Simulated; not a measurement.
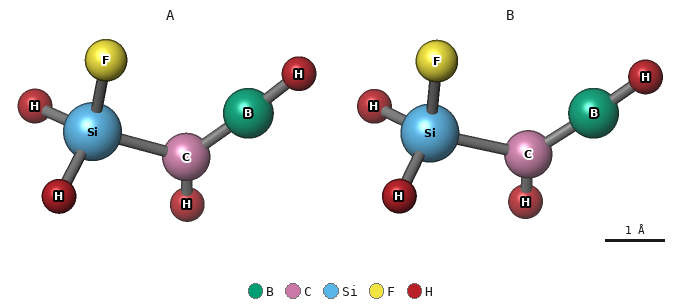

Two geometries of CH₄BFSi, drawn at one scale. One is the start of a relaxation, the other its converged end. Style: ball-and-stick. Shown from a free direction.

Computed with RKS PBE0-D4/def2-TZVP. Set-up: force threshold 0.005 eV/Å; at most 200 steps.

> Which of the two is the end point?

Structure A is the relaxed one. After 7 accepted moves (9 points after the start) the energy has fallen by 2.01 kcal/mol. The largest force component goes from 0.92 to 0.00093 eV/Å. The line search rejected the trial steps at points 3, 8 of the run, counted from 0. The atom that moves furthest after the best rigid fit is the F atom (0.16 Å). Largest moves by element: F 0.16 Å, H 0.14 Å, B 0.09 Å, C 0.06 Å, Si 0.05 Å. Near-neighbour distances that change, for instance: C–Si 1.875 → 1.832 Å, B–H 1.146 → 1.174 Å, H–Si 1.460 → 1.485 Å, B–C 1.380 → 1.370 Å. Bond angles that change, for instance: Si–C–H 110.9° → 117.5°, B–C–Si 122.4° → 116.0°, H–Si–H 112.7° → 109.2°.

Time and hardware: the PBE0-D4/def2-TZVP relaxation behind this (8 atoms in its input) needed 31 s of wall time on 2 threads of Arm Neoverse V1. Launch command: `dft run in.yaml --threads 2 --pin off --events-out ev --progress --plain --max-ram 4352MiB`. The host was shared, and the program was a development build.
